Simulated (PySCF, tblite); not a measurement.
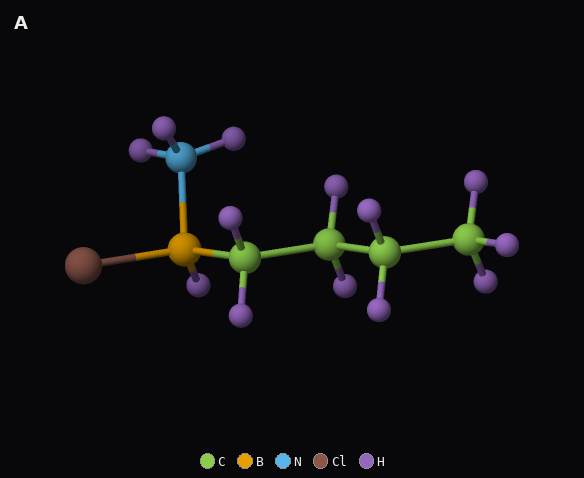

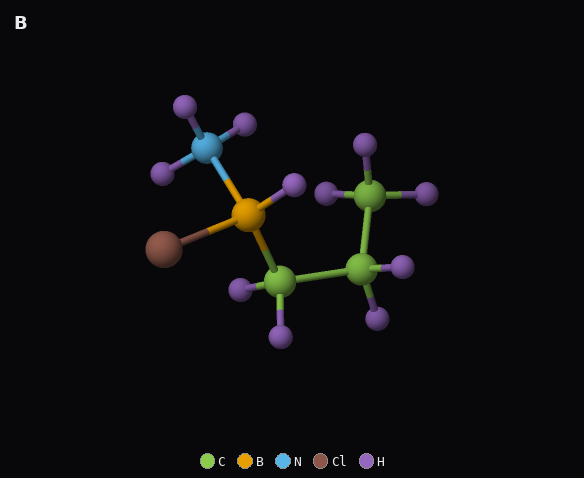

Two related species, optimised with GFN2-xTB; properties computed with PySCF 2.14.0. Both: charge 0, singlet.

Question: Identify both.

Answer: A is C4H13BClN (CCCC[B@H-]([NH3+])Cl), B is C3H11BClN (CCC[B@@H-]([NH3+])Cl).

Compare them. With PBE0/pcSseg-1: dipole moment (D), HOMO–LUMO gap (eV), HOMO energy (Kohn–Sham orbital) (eV), shielding of N (ppm), Hirshfeld charge of N (e), IAO charge of N (e). With GFN2-xTB: mean N–B length (Å), mean N–H length (Å).

```tsv
quantity	A	B
dipole moment (D)	5.57	5.55
HOMO–LUMO gap (eV)	7.27	7.43
HOMO energy (Kohn–Sham orbital) (eV)	−7.13	−7.15
shielding of N (ppm)	204.3	197.5
Hirshfeld charge of N (e)	−0.09	−0.09
IAO charge of N (e)	−0.43	−0.43
mean N–B length (Å)	1.640	1.639
mean N–H length (Å)	1.017	1.017
```

Each is one conformer, and GFN2-xTB frequency runs at these geometries show minima.

The geometry is semi-empirical. Around B such bond lengths and angles can be off by a tenth of an ångström or more and by several degrees, and values that hang on the shape move with them.

Wall-clock times with 17 to 20 atoms in the input: PBE0/pcSseg-1 NMR shielding in PySCF (2 runs), 29 to 41 s each. They ran on one thread of Arm Neoverse V1. Each time covers all that its run computed. The hosts were shared, so the times are rough.
